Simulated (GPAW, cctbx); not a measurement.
## ScBe2: deformation density and structure factors from DFT

Question: by how much does bonding change the X-ray structure factors of ScBe2, how firmly does DFT give the change, and what does a routine refinement make of it?

The start was made by putting kin elements into a known structure type; the compound need not exist, or be stable, in this form. All numbers below are calculated.

### 1. Relax the structure

The density hangs on the geometry, so cell and atoms are relaxed first, with the symmetry held. The cutoff is set higher than for the density because stress converges slowly with plane waves.

Settings: GPAW 26.7.0, PBE, 570 eV, 5×5×5 k-points, Fermi–Dirac width 0.1 eV, BFGS to 0.03 eV/Å.

```text
cell
1.0
     0.000000000    3.284500000    3.284500000
     3.284500000    0.000000000    3.284500000
     3.284500000    3.284500000    0.000000000
Sc Be
2 4
Direct
0.500000000 0.500000000 0.500000000
0.750000000 0.750000000 0.750000000
0.125000000 0.125000000 0.625000000
0.125000000 0.625000000 0.125000000
0.625000000 0.125000000 0.125000000
0.125000000 0.125000000 0.125000000
```

```console
$ OMP_NUM_THREADS=1 mpirun -n 4 gpaw python run.py > gpaw.log
```

```text
BFGS:    0      -24.538322        0.697414
BFGS:    1      -24.558711        0.656487
BFGS:    2      -24.722434        0.070504
BFGS:    3      -24.724650        0.003631
cell  4.7849 4.7849 4.7849  60.00 60.00 60.00
volume 77.463 A^3, largest force 0.000 eV/A, largest stress 0.05 GPa
```

After 3 steps the volume has changed by +9.3 % and the energy by -0.186 eV; the largest stress left is 0.05 GPa. It took 23 s on 4 cores of Arm Neoverse V1 (shared host), peak memory 0.72 GiB.

Relaxed structure: Fd-3m (no. 227, origin choice 1), a = 6.7668 Å, b = 6.7668 Å, c = 6.7668 Å, α = 90.00°, β = 90.00°, γ = 90.00°.

| atom | mult. | x | y | z |
| --- | --- | --- | --- | --- |
| Sc1 | 8 | 0 | 0 | 0 |
| Be1 | 16 | 7/8 | 7/8 | 5/8 |

### 2. The all-electron density

X-rays see the whole electron density, so the PAW density is rebuilt with its core regions. Subtracting spherical free atoms from the same code cancels the cores and leaves the deformation density Δρ, the part due to bonding.

Settings: PBE, 450 eV, 6×6×6 k-points, Fermi–Dirac width 0.1 eV; primitive cell of 6 atoms.

```console
$ OMP_NUM_THREADS=1 mpirun -n 4 gpaw python run.py > gpaw.log
```

```text
|iter:   1|       0s |  -25.577716 | +0.54 |       |
|iter:   2|       1s |  -25.297939 | -0.75 | -1.11 |
|iter:   3|       1s |  -24.677938 | -0.10 | -1.16 |
...
|iter:   9|       4s |  -24.618975c| -6.12 | -4.58c|
|iter:  10|       4s |  -24.618975c| -6.99 | -5.15c|
|iter:  11|       4s |  -24.618975c| -7.86c| -6.00c|
```

```text
grid (48, 48, 48)  electrons 58.000  moved by bonding 0.623 e
deformation density beyond 0.5 A of the nuclei: max 0.079, min -0.102 e/A^3
atom        x       y       z   Voronoi charge  moment
Sc1    0.0000  0.0000  0.0000      0.206       0.00
Sc2    0.2500  0.2500  0.2500      0.206       0.00
Be3    0.6250  0.6250  0.1250     -0.103       0.00
Be4    0.6250  0.1250  0.6250     -0.103       0.00
Be5    0.1250  0.6250  0.6250     -0.103       0.00
Be6    0.6250  0.6250  0.6250     -0.103       0.00
mean inner potential of superposed free atoms 18.216 V
total magnetic moment 0.000 muB
```

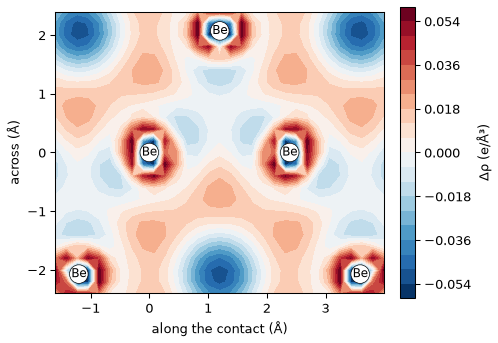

Deformation density in a plane through the shortest contact of the Be atom at the origin; red gains electrons, blue loses them.

Be gains most (-0.10 e) and Sc loses most (+0.21 e), as electronegativity suggests. Along the shortest contact from the Be atom at the map's origin, Be–Be at 2.39 Å, Δρ is 0.00 e/Å³ at the midpoint: little piles up between the atoms. At the midpoints of other shortest contacts it is +0.01 (Sc–Be, 2.81 Å) and -0.05 (Sc–Sc, 2.93 Å) e/Å³. Point values carry grid noise of about 0.01 e/Å³. The run needed 11 iterations, 9.7 s.

### 3. From the density to structure factors

The Fourier components of Δρ, added to those of the free atoms, give the static X-ray structure factors; the Mott–Bethe relation turns them into the Fourier components V of the potential that fast electrons feel.

```text
static structure factors of the conventional cell: F in electrons, V (Mott-Bethe) in volts
   h  k  l      d  |F| table  |F| free   |F| DFT   change   |V| free  |V| DFT  change %
   1  1  1  3.9068    76.596    76.485    75.554   -0.931     2.328    2.538      9.0
   0  2  2  2.3924   119.001   118.756   117.910   -0.847     4.169    4.241      1.7
   1  3  1  2.0403    93.188    93.089    93.232    0.143     3.553    3.545     -0.2
   2  2  2  1.9534    28.917    28.917    28.285   -0.632     1.980    2.016      1.8
   0  4  0  1.6917    73.051    73.111    73.818    0.707     1.308    1.278     -2.3
   1  3  3  1.5524    54.049    54.133    54.150    0.017     1.164    1.164     -0.1
   2  4  2  1.3813    87.893    88.006    87.991   -0.015     2.258    2.258      0.0
   3  3  3  1.3023    71.964    72.003    71.859   -0.144     1.977    1.980      0.2
   1  5  1  1.3023    71.964    72.003    72.209    0.206     1.977    1.971     -0.3
   0  4  4  1.1962   103.074   103.142   103.100   -0.042     2.728    2.728      0.0
   1  5  3  1.1438    42.475    42.663    42.515   -0.148     0.854    0.857      0.3
   2  4  4  1.1278     0.000     0.000     0.083    0.083     0.000    0.002        -
   0  6  2  1.0699    72.936    73.123    73.193    0.069     1.607    1.605     -0.1
   3  5  3  1.0319    61.322    61.402    61.372   -0.030     1.408    1.409      0.0
```

The largest X-ray change among the ordinary reflections is -0.93 e on 111, 1.2 % of |F|. For electrons V goes as (Z − F)/g², so a change of F counts against Z − F, which is small at low angle and wherever the atoms' terms cancel: |V| of 111 moves by +9.0 % (2.33 to 2.54 V) against -1.2 % in |F|. 244 vanishes for spherical atoms and reaches 0.08 e through aspherical density alone. The last three rows change by 0.08 e or less, against 0.93 e at the top: the effect is concentrated at low angle. The tabulated Hartree–Fock atoms differ from the free DFT atoms by up to 0.25 e, so the choice of reference atom matters too.

### 4. The functional ladder

The same geometry is run with other functionals, to see whether the bonding signal is larger than the spread between approximations. Free atoms are LDA for LDA and PBE otherwise; meta-GGAs and hybrids keep PBE cores. Any other changed setting is in the row's label.

| run | ΔF 111 (e) | ΔF 022 (e) | ΔF 040 (e) | q(Be) (e) | moved (e) | time |
| --- | --- | --- | --- | --- | --- | --- |
| PBE | -0.931 | -0.847 | +0.707 | -0.103 | 0.623 | 9.7 s |
| LDA | -0.963 | -0.770 | +0.643 | -0.102 | 0.597 | 9.1 s |
| r2SCAN | -1.046 | -0.992 | +0.881 | -0.118 | 0.701 | 19 s |

At the base's settings ΔF(111) spans -1.046 to -0.931 e, a spread of 12 % of the PBE value; over the three listed reflections the spread is at most 34 %, so the sign holds and the size hangs on the functional. The run marked unsound (too few SCF iterations) gave no density. Times are from shared hosts.

### 5. Refining ordinary atoms against data with bonding

Routine crystallography fits spherical atoms. To see the bias, intensities are simulated from tabulated atoms plus the DFT change ΔF, so that bonding alone can misfit (2426 reflections of the full sphere, merged to the counts below, to 0.5 Å, 1.5 % proportional noise plus counting noise, assumed isotropic U as listed, Δρ smeared by the mean U) and refined with cctbx over different ranges.

```
                    range  data      R1  GooF  U Sc1 (true 0.0054)  U Be1 (true 0.0081)  largest shift (Å)  Δρ max, min (e/Å³)
                 all data    84  0.0032  1.50               0.0054               0.0084             0.0000         0.09, -0.07
 low resolution, d > 0.84    22  0.0037  2.14               0.0055               0.0085             0.0000         0.05, -0.07
     high order, d < 0.75    54  0.0024  1.22               0.0054               0.0084             0.0000         0.05, -0.07
occupancies free, d > 0.7    35  0.0034  1.81               0.0054               0.0083             0.0000         0.05, -0.07
```

With all data GooF is 1.50, so the misfit of spherical atoms stands above the noise; the top residual peak lies 0.53 Å from Sc and 2.34 Å from Be. No U is off by more than 3 s.u. at low resolution. Symmetry fixes every coordinate, so the shifts are zero by construction. With Sc1 held at 1 and the scale free, the other occupancies refine to Be1 0.996(0.006), within three s.u. of full. Reflections that vanish for spherical atoms get no phase and drop out of the difference map, which therefore understates the bond peaks.

### 6. Answer

Bonding moves 0.62 e in the primitive cell of ScBe2 and changes the ordinary structure factors of the conventional cell in the table above by at most 0.93 e (111, 1.2 %), and among reflections above 2 % of the strongest by up to 2.2 % (222); it gives 244, zero for spherical atoms, 0.08 e. The shortest bond, Be–Be, has Δρ = 0.00 e/Å³ at its midpoint. At the base's settings ΔF(111) spans -1.046 to -0.931 e, a spread of 12 % of the PBE value; over the three listed reflections the spread is at most 34 %, so the sign holds and the size hangs on the functional. With all data GooF is 1.50, so the misfit of spherical atoms stands above the noise. Limits: static density, frozen cores, no spin–orbit coupling.

[Outputs are excerpts: Python notices, other lines and further rows are left out; steps that failed or that the build refused (PBEsol, TPSS) are not shown.]

[Logs are printed without paths, hosts, clocks, repeated set-up lines and the standing remarks that a program may print on its own settings, such as how far it seeks lower states.]
